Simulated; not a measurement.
**Abstraction of H: C2H2F2Si + CClF2 → C2HF2Si + CHClF2**

Species: C2H2F2Si `C#C[SiH](F)F`, singlet; CClF2 (chlorodifluoromethyl radical) `F[C](F)Cl`, doublet; C2HF2Si `C#C[Si](F)F`, doublet; CHClF2 (difluorochloromethane) `FC(F)Cl`, singlet. A radical takes H: the energy is the difference in strength between the Si–H bond broken and the C–H bond made.

Shapes, held fixed at every level: PBE0-D4/def2-TZVP. Programs: an electronic-structure code. The zero-point and thermal change to 298 K, harmonic and unscaled (PBE0-D4/def2-TZVP), is +9.3 kJ/mol.

```json
{"level": "HF/def2-SVP", "kind": "Hartree–Fock", "ΔH(298 K) (kJ/mol)": "+4.6", "less CCSD(T)/CBS estimate": "+17.9"}
{"level": "SPW92/def2-TZVPP", "kind": "LDA", "ΔH(298 K) (kJ/mol)": "-24.9", "less CCSD(T)/CBS estimate": "-11.6"}
{"level": "r2SCAN-D4/def2-TZVPP", "kind": "meta-GGA", "ΔH(298 K) (kJ/mol)": "-11.2", "less CCSD(T)/CBS estimate": "+2.1"}
{"level": "PBE0-D4/def2-TZVPP", "kind": "global hybrid", "ΔH(298 K) (kJ/mol)": "-15.7", "less CCSD(T)/CBS estimate": "-2.4"}
{"level": "wB97M-V/def2-TZVPP", "kind": "range-separated hybrid", "ΔH(298 K) (kJ/mol)": "-9.9", "less CCSD(T)/CBS estimate": "+3.4"}
{"level": "CCSD/def2-SVP", "kind": "coupled cluster or CI", "ΔH(298 K) (kJ/mol)": "-6.1", "less CCSD(T)/CBS estimate": "+7.2"}
{"level": "CCSD/def2-TZVPP", "kind": "coupled cluster or CI", "ΔH(298 K) (kJ/mol)": "-10.5", "less CCSD(T)/CBS estimate": "+2.8"}
{"level": "CCSD(T)/CBS estimate", "kind": "coupled cluster or CI", "ΔH(298 K) (kJ/mol)": "-13.3", "less CCSD(T)/CBS estimate": "0.0"}
```

The highest level, CCSD(T)/CBS estimate, gives ΔH(298 K) = -13.3 kJ/mol; the levels span -24.9 to +4.6. They disagree on the sign: 1 of 8 are positive. The column of differences is taken from that level and isn't an error. No measured value is set beside it here. Open shells run unrestricted. The CBS estimate extrapolates MP2 from def2-TZVPP and def2-QZVPP and adds CCSD(T) − MP2 in the triple-zeta set, cores frozen.

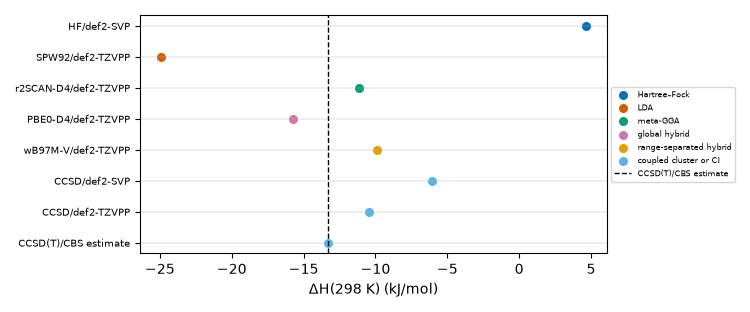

The values of the table, level by level.

Timing: 28 of the runs behind this (inputs of 4 to 7 atoms) needed 0.55 s to 2.4 min of wall time each (median 4.6 s), on 2 to 4 threads of Arm Neoverse V1 (where recorded). Of these: CCSD(T)/def2-SVP single point (4 runs), 0.95 to 5.5 s each; PBE0-D4/def2-TZVPP single point (4 runs), 1.4 to 2.9 s each; r2SCAN-D4/def2-TZVPP single point (4 runs), 2.1 to 4.9 s each; wB97M-V/def2-TZVPP single point (4 runs), 4.5 to 11 s each; CCSD(T)/def2-TZVPP single point (4 runs), 12 s to 2.4 min each; PBE0-D4/def2-TZVP vibrational analysis (4 runs), 28 to 67 s each. This isn't a like-for-like benchmark. Some hosts were shared, so the times are rough. The program was a development build.
